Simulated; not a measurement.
Molecular dynamics of TiN₃H₈Cl (part 1 of 5)

- system: TiN₃H₈Cl
- method: RKS PBE/def2-SVP

It belongs to a series of runs on one base structure; here: dynamics from the highest image of the converged band. Figures and captions count atoms from 1; the log counts them from 0 in places.

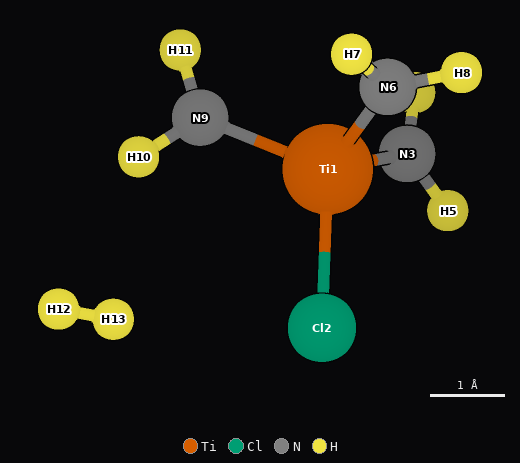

Figure 1. The structure as given in the input (ball-and-stick view, seen at a tilt; atoms are numbered from 1 in the order of the input). Sticks mark near contacts. Bond lengths as drawn: Cl–Ti 2.25 Å, H–H 0.77 Å, H–N 1.02 to 1.03 Å and N–Ti 1.88 Å.

Summary

```csv
quantity,value
outcome,finished
mean temperature over the second half,115 K
trajectory,"200 steps, 100 fs"
ensemble,nve
temperature in the input,100.0 K
time step,0.5 fs
potential energy (last step),−40215.2548 eV
mean-field energy (last step),−40215.2548 eV
largest force (length of the vector) (last step),1.420 eV/Å
hardware,"4 threads of Intel Xeon (Sapphire Rapids), 16 GiB of memory available, shared host"
wall time,4.2 min (CPU time 16 min)
peak memory,0.22 GiB
```

So short a trajectory is not equilibrated.

The input
```yaml
crystal:
  periodic: [false, false, false]
  atoms:
    - { symbol: Ti, position_ang: [0.157427, 0.25721, -0.156848] }
    - { symbol: Cl, position_ang: [-0.057021, 0.673912, 2.044632] }
    - { symbol: "N", position_ang: [1.96709, 0.027907, -0.617252] }
    - { symbol: H, position_ang: [2.348458, -0.306617, -1.508566] }
    - { symbol: H, position_ang: [2.731104, 0.192524, 0.049151] }
    - { symbol: "N", position_ang: [-0.402024, 1.693309, -1.2409] }
    - { symbol: H, position_ang: [-1.36535, 1.844656, -1.556932] }
    - { symbol: H, position_ang: [0.199581, 2.467044, -1.54093] }
    - { symbol: "N", position_ang: [-0.967686, -1.157188, -0.672278] }
    - { symbol: H, position_ang: [-1.642655, -1.587037, -0.027443] }
    - { symbol: H, position_ang: [-1.009149, -1.621877, -1.585685] }
    - { symbol: H, position_ang: [-3.029374, -1.475243, 2.260247] }
    - { symbol: H, position_ang: [-2.417601, -1.008597, 2.301904] }
basis:
  gaussian: { orbitals: def2-SVP }
hamiltonian:
  xc: pbe
md:
  timestep: 0.5
  n_steps: 200
  ensemble: nve
  temperature: 100.0
  initial_velocities: maxwell_boltzmann
  seed: 9983
```

Launched with:
```bash
dft run input.yaml --threads 4 --pin off --max-ram 5120MiB --backend cpu --events-out ev --progress --plain --runs-dir out
```

Log
```
Engine: dft, x86_64-unknown-linux-gnu
Functional definition: PBE
  parameter kappa = 0.804
  parameter beta = 0.06672455060314922
  exchange = pbe_x(kappa = kappa, mu = beta*pi^2/3)
  correlation = pbe_c(beta = beta)
1555 factors; their error is unknown
mean field evaluation 1: about -40190.0632 eV, gradient 1.1e2 eV
mean field evaluation 2: about -39790.5807 eV, gradient 4.1e2 eV
mean field evaluation 4: about -40167.1585 eV, gradient 1.7e2 eV
mean field evaluation 8: about -40215.2699 eV, gradient 2.2e-1 eV
mean field -40215.26999951 eV, -1477.8839135928 hartree, gradient 2.4e-5 eV, S^2 0.000000; 0 other end points of the search recorded, 0 dependent functions left out
the calculation of the forces begins
reference -40215.27009051 eV, -1477.8839169372 hartree; 34, 34 occupied and 97, 97 virtual orbitals, 1555 factors
md step     0: t =     0.00 fs  T =   100.0 K  F+E_penalty+E_count = -40215.26999951 eV  E_kin = 0.142186 eV  conserved = -40215.12781351 eV  (47 SCF iters)
these checks for a lower state are left out or cut short: starts, cluster_reference, orbital_swaps, neighbouring_geometries, increment
1555 factors; their error is unknown
mean field evaluation 16: about -40215.2651 eV, gradient 6.5e-5 eV
mean field -40215.26511435 eV, -1477.8837340665 hartree, gradient 1.8e-5 eV, S^2 0.000000; 0 other end points of the search recorded, 0 dependent functions left out
the calculation of the forces begins
reference -40215.26520533 eV, -1477.8837374101 hartree; 34, 34 occupied and 97, 97 virtual orbitals, 1555 factors
md step     1: t =     0.50 fs  T =    96.7 K  F+E_penalty+E_count = -40215.26511435 eV  E_kin = 0.137439 eV  conserved = -40215.12767539 eV  (35 SCF iters)
[... from here on the SCF iterations and repeated set-up lines of each step are left out, up to the last step ...]
md step     2: t =     1.00 fs  T =    88.0 K  F+E_penalty+E_count = -40215.25241857 eV  E_kin = 0.125053 eV  conserved = -40215.12736598 eV  (35 SCF iters)
md step     3: t =     1.50 fs  T =    77.1 K  F+E_penalty+E_count = -40215.23668115 eV  E_kin = 0.109667 eV  conserved = -40215.12701455 eV  (35 SCF iters)
md step     4: t =     2.00 fs  T =    68.0 K  F+E_penalty+E_count = -40215.22337606 eV  E_kin = 0.096625 eV  conserved = -40215.12675111 eV  (35 SCF iters)
md step     5: t =     2.50 fs  T =    63.3 K  F+E_penalty+E_count = -40215.21663122 eV  E_kin = 0.089967 eV  conserved = -40215.12666418 eV  (35 SCF iters)
md step     6: t =     3.00 fs  T =    64.0 K  F+E_penalty+E_count = -40215.21781884 eV  E_kin = 0.091043 eV  conserved = -40215.12677606 eV  (35 SCF iters)
md step     7: t =     3.50 fs  T =    69.0 K  F+E_penalty+E_count = -40215.22519099 eV  E_kin = 0.098150 eV  conserved = -40215.12704054 eV  (35 SCF iters)
md step     8: t =     4.00 fs  T =    75.4 K  F+E_penalty+E_count = -40215.23460596 eV  E_kin = 0.107245 eV  conserved = -40215.12736117 eV  (35 SCF iters)
md step     9: t =     4.50 fs  T =    79.8 K  F+E_penalty+E_count = -40215.24106015 eV  E_kin = 0.113439 eV  conserved = -40215.12762148 eV  (35 SCF iters)
md step    10: t =     5.00 fs  T =    79.3 K  F+E_penalty+E_count = -40215.24053975 eV  E_kin = 0.112822 eV  conserved = -40215.12771792 eV  (35 SCF iters)
md step    11: t =     5.50 fs  T =    73.2 K  F+E_penalty+E_count = -40215.23164241 eV  E_kin = 0.104047 eV  conserved = -40215.12759573 eV  (35 SCF iters)
md step    12: t =     6.00 fs  T =    62.7 K  F+E_penalty+E_count = -40215.21639718 eV  E_kin = 0.089116 eV  conserved = -40215.12728141 eV  (36 SCF iters)
md step    13: t =     6.50 fs  T =    51.3 K  F+E_penalty+E_count = -40215.19978105 eV  E_kin = 0.072884 eV  conserved = -40215.12689750 eV  (36 SCF iters)
md step    14: t =     7.00 fs  T =    43.0 K  F+E_penalty+E_count = -40215.18777439 eV  E_kin = 0.061150 eV  conserved = -40215.12662451 eV  (35 SCF iters)
md step    15: t =     7.50 fs  T =    40.8 K  F+E_penalty+E_count = -40215.18458780 eV  E_kin = 0.057981 eV  conserved = -40215.12660633 eV  (35 SCF iters)
md step    16: t =     8.00 fs  T =    44.8 K  F+E_penalty+E_count = -40215.19049302 eV  E_kin = 0.063637 eV  conserved = -40215.12685615 eV  (35 SCF iters)
md step    17: t =     8.50 fs  T =    52.3 K  F+E_penalty+E_count = -40215.20163740 eV  E_kin = 0.074394 eV  conserved = -40215.12724322 eV  (35 SCF iters)
md step    18: t =     9.00 fs  T =    59.4 K  F+E_penalty+E_count = -40215.21201706 eV  E_kin = 0.084440 eV  conserved = -40215.12757747 eV  (35 SCF iters)
md step    19: t =     9.50 fs  T =    62.4 K  F+E_penalty+E_count = -40215.21637249 eV  E_kin = 0.088654 eV  conserved = -40215.12771848 eV  (35 SCF iters)
md step    20: t =    10.00 fs  T =    59.6 K  F+E_penalty+E_count = -40215.21238752 eV  E_kin = 0.084757 eV  conserved = -40215.12763044 eV  (35 SCF iters)
md step    21: t =    10.50 fs  T =    52.0 K  F+E_penalty+E_count = -40215.20131020 eV  E_kin = 0.073938 eV  conserved = -40215.12737212 eV  (35 SCF iters)
md step    22: t =    11.00 fs  T =    42.2 K  F+E_penalty+E_count = -40215.18708869 eV  E_kin = 0.060035 eV  conserved = -40215.12705403 eV  (35 SCF iters)
md step    23: t =    11.50 fs  T =    33.7 K  F+E_penalty+E_count = -40215.17465910 eV  E_kin = 0.047866 eV  conserved = -40215.12679310 eV  (36 SCF iters)
md step    24: t =    12.00 fs  T =    29.1 K  F+E_penalty+E_count = -40215.16810565 eV  E_kin = 0.041430 eV  conserved = -40215.12667547 eV  (36 SCF iters)
md step    25: t =    12.50 fs  T =    29.9 K  F+E_penalty+E_count = -40215.16928180 eV  E_kin = 0.042546 eV  conserved = -40215.12673554 eV  (35 SCF iters)
md step    26: t =    13.00 fs  T =    35.4 K  F+E_penalty+E_count = -40215.17725212 eV  E_kin = 0.050302 eV  conserved = -40215.12694998 eV  (24 SCF iters)
md step    27: t =    13.50 fs  T =    43.2 K  F+E_penalty+E_count = -40215.18865715 eV  E_kin = 0.061410 eV  conserved = -40215.12724715 eV  (35 SCF iters)
md step    28: t =    14.00 fs  T =    50.2 K  F+E_penalty+E_count = -40215.19885845 eV  E_kin = 0.071333 eV  conserved = -40215.12752535 eV  (35 SCF iters)
md step    29: t =    14.50 fs  T =    53.4 K  F+E_penalty+E_count = -40215.20355763 eV  E_kin = 0.075879 eV  conserved = -40215.12767892 eV  (35 SCF iters)
md step    30: t =    15.00 fs  T =    51.2 K  F+E_penalty+E_count = -40215.20046210 eV  E_kin = 0.072830 eV  conserved = -40215.12763184 eV  (35 SCF iters)
md step    31: t =    15.50 fs  T =    44.4 K  F+E_penalty+E_count = -40215.19044584 eV  E_kin = 0.063069 eV  conserved = -40215.12737670 eV  (36 SCF iters)
md step    32: t =    16.00 fs  T =    35.6 K  F+E_penalty+E_count = -40215.17759118 eV  E_kin = 0.050587 eV  conserved = -40215.12700425 eV  (36 SCF iters)
md step    33: t =    16.50 fs  T =    28.9 K  F+E_penalty+E_count = -40215.16772700 eV  E_kin = 0.041043 eV  conserved = -40215.12668377 eV  (36 SCF iters)
md step    34: t =    17.00 fs  T =    27.6 K  F+E_penalty+E_count = -40215.16581458 eV  E_kin = 0.039234 eV  conserved = -40215.12658041 eV  (28 SCF iters)
md step    35: t =    17.50 fs  T =    32.8 K  F+E_penalty+E_count = -40215.17344034 eV  E_kin = 0.046687 eV  conserved = -40215.12675368 eV  (28 SCF iters)
md step    36: t =    18.00 fs  T =    42.8 K  F+E_penalty+E_count = -40215.18792763 eV  E_kin = 0.060813 eV  conserved = -40215.12711490 eV  (36 SCF iters)
md step    37: t =    18.50 fs  T =    53.6 K  F+E_penalty+E_count = -40215.20367685 eV  E_kin = 0.076193 eV  conserved = -40215.12748408 eV  (36 SCF iters)
md step    38: t =    19.00 fs  T =    61.3 K  F+E_penalty+E_count = -40215.21489920 eV  E_kin = 0.087202 eV  conserved = -40215.12769700 eV  (36 SCF iters)
md step    39: t =    19.50 fs  T =    63.6 K  F+E_penalty+E_count = -40215.21816430 eV  E_kin = 0.090484 eV  conserved = -40215.12768052 eV  (35 SCF iters)
md step    40: t =    20.00 fs  T =    60.6 K  F+E_penalty+E_count = -40215.21359129 eV  E_kin = 0.086126 eV  conserved = -40215.12746490 eV  (24 SCF iters)
md step    41: t =    20.50 fs  T =    54.4 K  F+E_penalty+E_count = -40215.20443688 eV  E_kin = 0.077285 eV  conserved = -40215.12715145 eV  (36 SCF iters)
md step    42: t =    21.00 fs  T =    48.3 K  F+E_penalty+E_count = -40215.19553762 eV  E_kin = 0.068672 eV  conserved = -40215.12686589 eV  (35 SCF iters)
md step    43: t =    21.50 fs  T =    45.5 K  F+E_penalty+E_count = -40215.19133761 eV  E_kin = 0.064624 eV  conserved = -40215.12671323 eV  (35 SCF iters)
md step    44: t =    22.00 fs  T =    47.5 K  F+E_penalty+E_count = -40215.19422640 eV  E_kin = 0.067482 eV  conserved = -40215.12674435 eV  (35 SCF iters)
md step    45: t =    22.50 fs  T =    54.0 K  F+E_penalty+E_count = -40215.20372403 eV  E_kin = 0.076781 eV  conserved = -40215.12694309 eV  (35 SCF iters)
md step    46: t =    23.00 fs  T =    62.9 K  F+E_penalty+E_count = -40215.21672518 eV  E_kin = 0.089489 eV  conserved = -40215.12723661 eV  (35 SCF iters)
md step    47: t =    23.50 fs  T =    71.1 K  F+E_penalty+E_count = -40215.22864847 eV  E_kin = 0.101127 eV  conserved = -40215.12752127 eV  (35 SCF iters)
md step    48: t =    24.00 fs  T =    75.5 K  F+E_penalty+E_count = -40215.23508190 eV  E_kin = 0.107388 eV  conserved = -40215.12769377 eV  (35 SCF iters)
md step    49: t =    24.50 fs  T =    74.4 K  F+E_penalty+E_count = -40215.23342189 eV  E_kin = 0.105741 eV  conserved = -40215.12768066 eV  (35 SCF iters)
md step    50: t =    25.00 fs  T =    67.9 K  F+E_penalty+E_count = -40215.22400617 eV  E_kin = 0.096537 eV  conserved = -40215.12746880 eV  (35 SCF iters)
md step    51: t =    25.50 fs  T =    58.5 K  F+E_penalty+E_count = -40215.21026161 eV  E_kin = 0.083133 eV  conserved = -40215.12712870 eV  (35 SCF iters)
md step    52: t =    26.00 fs  T =    49.8 K  F+E_penalty+E_count = -40215.19754715 eV  E_kin = 0.070741 eV  conserved = -40215.12680589 eV  (35 SCF iters)
md step    53: t =    26.50 fs  T =    45.2 K  F+E_penalty+E_count = -40215.19088188 eV  E_kin = 0.064223 eV  conserved = -40215.12665916 eV  (35 SCF iters)
md step    54: t =    27.00 fs  T =    46.3 K  F+E_penalty+E_count = -40215.19252774 eV  E_kin = 0.065761 eV  conserved = -40215.12676665 eV  (24 SCF iters)
md step    55: t =    27.50 fs  T =    51.9 K  F+E_penalty+E_count = -40215.20082364 eV  E_kin = 0.073754 eV  conserved = -40215.12706977 eV  (35 SCF iters)
md step    56: t =    28.00 fs  T =    58.8 K  F+E_penalty+E_count = -40215.21107843 eV  E_kin = 0.083669 eV  conserved = -40215.12740904 eV  (35 SCF iters)
md step    57: t =    28.50 fs  T =    63.6 K  F+E_penalty+E_count = -40215.21798960 eV  E_kin = 0.090366 eV  conserved = -40215.12762357 eV  (35 SCF iters)
md step    58: t =    29.00 fs  T =    63.6 K  F+E_penalty+E_count = -40215.21812184 eV  E_kin = 0.090488 eV  conserved = -40215.12763337 eV  (35 SCF iters)
md step    59: t =    29.50 fs  T =    58.9 K  F+E_penalty+E_count = -40215.21119143 eV  E_kin = 0.083734 eV  conserved = -40215.12745792 eV  (35 SCF iters)
md step    60: t =    30.00 fs  T =    51.1 K  F+E_penalty+E_count = -40215.19982458 eV  E_kin = 0.072640 eV  conserved = -40215.12718410 eV  (35 SCF iters)
md step    61: t =    30.50 fs  T =    43.1 K  F+E_penalty+E_count = -40215.18823651 eV  E_kin = 0.061317 eV  conserved = -40215.12691977 eV  (36 SCF iters)
md step    62: t =    31.00 fs  T =    37.8 K  F+E_penalty+E_count = -40215.18054384 eV  E_kin = 0.053789 eV  conserved = -40215.12675528 eV  (36 SCF iters)
md step    63: t =    31.50 fs  T =    37.0 K  F+E_penalty+E_count = -40215.17932705 eV  E_kin = 0.052587 eV  conserved = -40215.12673997 eV  (34 SCF iters)
md step    64: t =    32.00 fs  T =    40.8 K  F+E_penalty+E_count = -40215.18483601 eV  E_kin = 0.057963 eV  conserved = -40215.12687273 eV  (35 SCF iters)
md step    65: t =    32.50 fs  T =    47.7 K  F+E_penalty+E_count = -40215.19499328 eV  E_kin = 0.067886 eV  conserved = -40215.12710735 eV  (34 SCF iters)
md step    66: t =    33.00 fs  T =    55.4 K  F+E_penalty+E_count = -40215.20612671 eV  E_kin = 0.078760 eV  conserved = -40215.12736638 eV  (34 SCF iters)
md step    67: t =    33.50 fs  T =    60.9 K  F+E_penalty+E_count = -40215.21420456 eV  E_kin = 0.086644 eV  conserved = -40215.12756092 eV  (35 SCF iters)
md step    68: t =    34.00 fs  T =    62.3 K  F+E_penalty+E_count = -40215.21624559 eV  E_kin = 0.088631 eV  conserved = -40215.12761456 eV  (23 SCF iters)
md step    69: t =    34.50 fs  T =    59.1 K  F+E_penalty+E_count = -40215.21150638 eV  E_kin = 0.084014 eV  conserved = -40215.12749236 eV  (34 SCF iters)
md step    70: t =    35.00 fs  T =    52.6 K  F+E_penalty+E_count = -40215.20198663 eV  E_kin = 0.074758 eV  conserved = -40215.12722816 eV  (34 SCF iters)
md step    71: t =    35.50 fs  T =    45.7 K  F+E_penalty+E_count = -40215.19185056 eV  E_kin = 0.064920 eV  conserved = -40215.12693026 eV  (34 SCF iters)
md step    72: t =    36.00 fs  T =    41.5 K  F+E_penalty+E_count = -40215.18572569 eV  E_kin = 0.058984 eV  conserved = -40215.12674157 eV  (35 SCF iters)
md step    73: t =    36.50 fs  T =    42.0 K  F+E_penalty+E_count = -40215.18651794 eV  E_kin = 0.059757 eV  conserved = -40215.12676108 eV  (35 SCF iters)
md step    74: t =    37.00 fs  T =    47.1 K  F+E_penalty+E_count = -40215.19392242 eV  E_kin = 0.066944 eV  conserved = -40215.12697877 eV  (34 SCF iters)
md step    75: t =    37.50 fs  T =    54.4 K  F+E_penalty+E_count = -40215.20457700 eV  E_kin = 0.077296 eV  conserved = -40215.12728099 eV  (34 SCF iters)
md step    76: t =    38.00 fs  T =    60.7 K  F+E_penalty+E_count = -40215.21378272 eV  E_kin = 0.086262 eV  conserved = -40215.12752101 eV  (34 SCF iters)
md step    77: t =    38.50 fs  T =    63.4 K  F+E_penalty+E_count = -40215.21774890 eV  E_kin = 0.090151 eV  conserved = -40215.12759820 eV  (34 SCF iters)
md step    78: t =    39.00 fs  T =    61.7 K  F+E_penalty+E_count = -40215.21517868 eV  E_kin = 0.087685 eV  conserved = -40215.12749397 eV  (34 SCF iters)
md step    79: t =    39.50 fs  T =    56.5 K  F+E_penalty+E_count = -40215.20760517 eV  E_kin = 0.080342 eV  conserved = -40215.12726286 eV  (35 SCF iters)
md step    80: t =    40.00 fs  T =    50.3 K  F+E_penalty+E_count = -40215.19857495 eV  E_kin = 0.071575 eV  conserved = -40215.12699987 eV  (34 SCF iters)
md step    81: t =    40.50 fs  T =    46.0 K  F+E_penalty+E_count = -40215.19217197 eV  E_kin = 0.065369 eV  conserved = -40215.12680271 eV  (35 SCF iters)
md step    82: t =    41.00 fs  T =    45.5 K  F+E_penalty+E_count = -40215.19147749 eV  E_kin = 0.064738 eV  conserved = -40215.12673986 eV  (23 SCF iters)
md step    83: t =    41.50 fs  T =    49.7 K  F+E_penalty+E_count = -40215.19748241 eV  E_kin = 0.070652 eV  conserved = -40215.12683074 eV  (34 SCF iters)
md step    84: t =    42.00 fs  T =    57.5 K  F+E_penalty+E_count = -40215.20877401 eV  E_kin = 0.081732 eV  conserved = -40215.12704222 eV  (35 SCF iters)
md step    85: t =    42.50 fs  T =    66.6 K  F+E_penalty+E_count = -40215.22205792 eV  E_kin = 0.094757 eV  conserved = -40215.12730077 eV  (34 SCF iters)
md step    86: t =    43.00 fs  T =    74.4 K  F+E_penalty+E_count = -40215.23332494 eV  E_kin = 0.105810 eV  conserved = -40215.12751484 eV  (34 SCF iters)
md step    87: t =    43.50 fs  T =    78.6 K  F+E_penalty+E_count = -40215.23929947 eV  E_kin = 0.111697 eV  conserved = -40215.12760256 eV  (34 SCF iters)
md step    88: t =    44.00 fs  T =    78.2 K  F+E_penalty+E_count = -40215.23871695 eV  E_kin = 0.111196 eV  conserved = -40215.12752142 eV  (34 SCF iters)
md step    89: t =    44.50 fs  T =    74.3 K  F+E_penalty+E_count = -40215.23295459 eV  E_kin = 0.105660 eV  conserved = -40215.12729422 eV  (34 SCF iters)
md step    90: t =    45.00 fs  T =    69.4 K  F+E_penalty+E_count = -40215.22562540 eV  E_kin = 0.098609 eV  conserved = -40215.12701607 eV  (34 SCF iters)
md step    91: t =    45.50 fs  T =    66.3 K  F+E_penalty+E_count = -40215.22106951 eV  E_kin = 0.094248 eV  conserved = -40215.12682190 eV  (34 SCF iters)
md step    92: t =    46.00 fs  T =    67.1 K  F+E_penalty+E_count = -40215.22227997 eV  E_kin = 0.095465 eV  conserved = -40215.12681495 eV  (33 SCF iters)
md step    93: t =    46.50 fs  T =    72.0 K  F+E_penalty+E_count = -40215.22934756 eV  E_kin = 0.102348 eV  conserved = -40215.12699973 eV  (35 SCF iters)
md step    94: t =    47.00 fs  T =    78.9 K  F+E_penalty+E_count = -40215.23940118 eV  E_kin = 0.112123 eV  conserved = -40215.12727775 eV  (34 SCF iters)
md step    95: t =    47.50 fs  T =    84.8 K  F+E_penalty+E_count = -40215.24809983 eV  E_kin = 0.120588 eV  conserved = -40215.12751159 eV  (34 SCF iters)
md step    96: t =    48.00 fs  T =    87.3 K  F+E_penalty+E_count = -40215.25173563 eV  E_kin = 0.124133 eV  conserved = -40215.12760224 eV  (24 SCF iters)
md step    97: t =    48.50 fs  T =    85.3 K  F+E_penalty+E_count = -40215.24878526 eV  E_kin = 0.121257 eV  conserved = -40215.12752784 eV  (35 SCF iters)
md step    98: t =    49.00 fs  T =    79.5 K  F+E_penalty+E_count = -40215.24030271 eV  E_kin = 0.112969 eV  conserved = -40215.12733321 eV  (35 SCF iters)
md step    99: t =    49.50 fs  T =    71.8 K  F+E_penalty+E_count = -40215.22925532 eV  E_kin = 0.102156 eV  conserved = -40215.12709904 eV  (35 SCF iters)
md step   100: t =    50.00 fs  T =    65.0 K  F+E_penalty+E_count = -40215.21927125 eV  E_kin = 0.092363 eV  conserved = -40215.12690866 eV  (35 SCF iters)
md step   101: t =    50.50 fs  T =    60.8 K  F+E_penalty+E_count = -40215.21332327 eV  E_kin = 0.086501 eV  conserved = -40215.12682270 eV  (35 SCF iters)
md step   102: t =    51.00 fs  T =    60.4 K  F+E_penalty+E_count = -40215.21276641 eV  E_kin = 0.085903 eV  conserved = -40215.12686313 eV  (34 SCF iters)
md step   103: t =    51.50 fs  T =    63.3 K  F+E_penalty+E_count = -40215.21698386 eV  E_kin = 0.089973 eV  conserved = -40215.12701045 eV  (34 SCF iters)
md step   104: t =    52.00 fs  T =    67.9 K  F+E_penalty+E_count = -40215.22369266 eV  E_kin = 0.096481 eV  conserved = -40215.12721210 eV  (34 SCF iters)
md step   105: t =    52.50 fs  T =    72.0 K  F+E_penalty+E_count = -40215.22977694 eV  E_kin = 0.102379 eV  conserved = -40215.12739812 eV  (35 SCF iters)
md step   106: t =    53.00 fs  T =    73.8 K  F+E_penalty+E_count = -40215.23239786 eV  E_kin = 0.104898 eV  conserved = -40215.12749955 eV  (35 SCF iters)
md step   107: t =    53.50 fs  T =    72.2 K  F+E_penalty+E_count = -40215.23007487 eV  E_kin = 0.102605 eV  conserved = -40215.12746964 eV  (35 SCF iters)
md step   108: t =    54.00 fs  T =    67.6 K  F+E_penalty+E_count = -40215.22339089 eV  E_kin = 0.096083 eV  conserved = -40215.12730769 eV  (34 SCF iters)
```
